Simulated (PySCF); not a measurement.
## Electronic structure of H$_{5}$NSi in real space

The calculation's input:

```
{"job": {"kind": "sp", "xc": "wB97X", "basis": "def2-TZVP", "d3": "d3bj", "grid": 2}, "charge": 0, "multiplicity": 1}
N      1.063720    -0.086463    -0.180419
Si    -0.652286     0.089145    -0.018036
H      1.671581     0.569589     0.297795
H      1.466981    -1.016744    -0.158878
H     -1.235563    -0.226601     1.331442
H     -1.000661     1.509529    -0.323305
H     -1.304455    -0.827277    -1.001340
```

Launched as:

```sh
OMP_NUM_THREADS=1 python redox_run.py task.json out
```

Geometry: PBE0-D3(BJ)/def2-SVP.

Level of theory: DFT single point, gas phase, functional wB97X in PySCF.

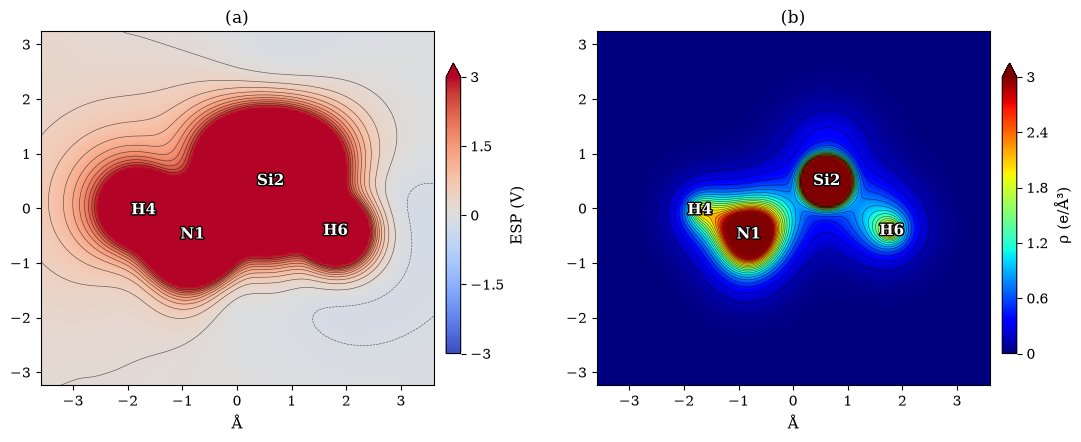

Figure 1. (a) electrostatic potential; (b) total electron density on the plane of atoms N1, Si2 and H6.

Interpret the plot.

Answer.
- The section cuts through N, Si and H sites.
- Si–N (1.73 Å): the density is about 1.1 e/Å³ at the midpoint.
- N–H (1.01 Å): ρ is about 2.8 e/Å³ halfway.
- Si–H (1.49 Å): ρ at the midpoint is about 0.81 e/Å³.
- The potential has no marked negative region in this plane.

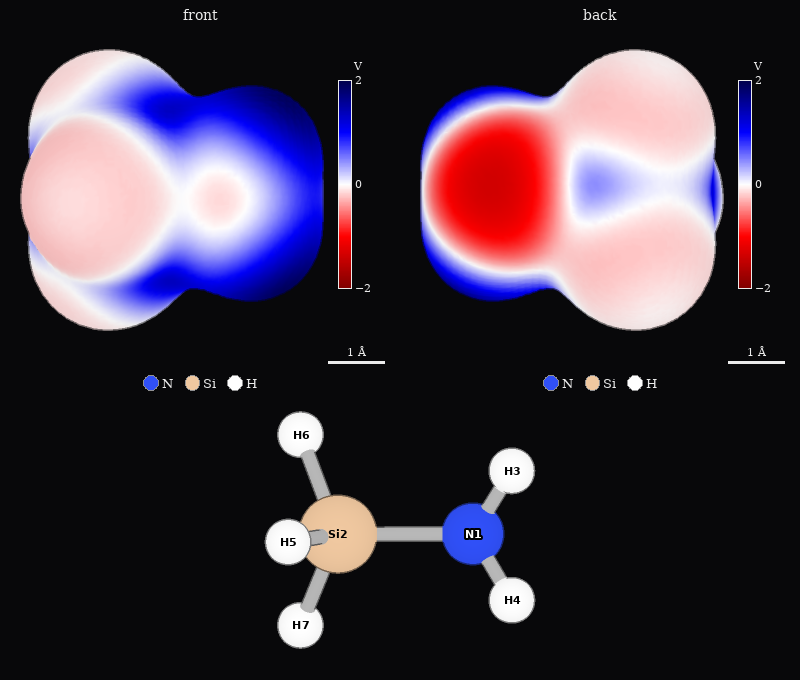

Figure 2. The electrostatic potential painted on the density surface at 0.002 e/bohr³, seen from the front and from behind; the colour scale runs from red (negative) to blue (positive). The bare structure is drawn below in the same view.

Which sites attract a positive test charge, and which a negative one?

Answer. A positive charge is drawn to the negative regions and a negative charge to the positive ones. The most negative region (about −1.3 V, or −30 kcal/mol for a unit charge) lies over N1, the most positive (about +1.9 V, or +44 kcal/mol for a unit charge) over H3 and H4. N1 is the likeliest acceptor of a hydrogen bond.

Cost: the PySCF run behind this (7 atoms in its input) needed 2.2 s (wall time) on one thread of Arm Neoverse V2, with a peak memory of 0.41 GiB. The host was shared, so the time is rough.
